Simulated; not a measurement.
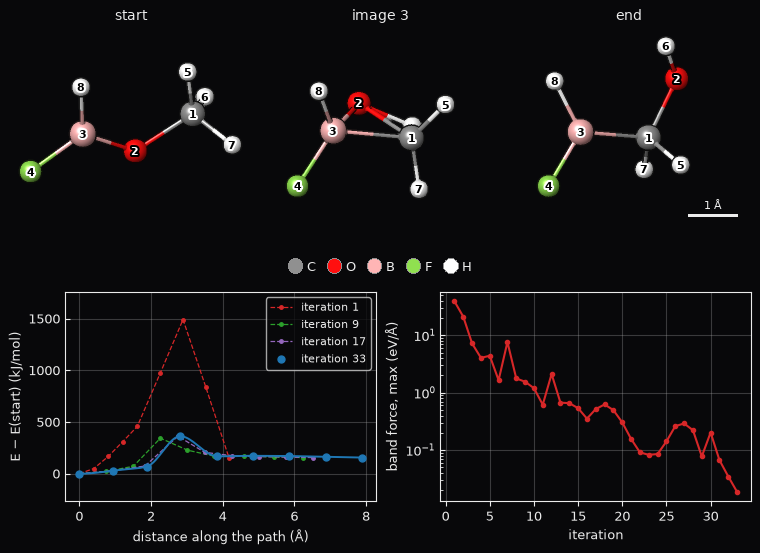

NEB run on CH4BFO. Images are numbered from 0 (start) to 8 (end). The plot follows the band through its iterations. A ball-and-stick model, seen from a free direction.

All numbers below come from RKS PBE0/cc-pVDZ. Set-up: 7 movable images; climbing image; force threshold 0.03 eV/Å; iteration limit 60; starting path through a guess of the saddle point.

**Judge this run.**

The run is converged, with reservations. The band converged in 33 iterations. The largest component of the band force went from 39 to 0.019 eV/Å. The climbing image converged on the top of the path. Its vibrational analysis gives one imaginary mode (1488i cm⁻¹), as a transition state must have. The first iteration put the highest image at 1492.2 kJ/mol. Forward barrier 363.0 kJ/mol, backward barrier 206.6 kJ/mol, with image 3 at the top; the reaction energy is +156.3 kJ/mol.

Wall times: PBE0/cc-pVDZ vibrational analysis, 2.1 min; PBE0/cc-pVDZ path search (8 atoms), 14 min. They ran on one thread of Arm Neoverse N1. Each time covers all that its run computed. The hosts were shared, and the program was a development build.
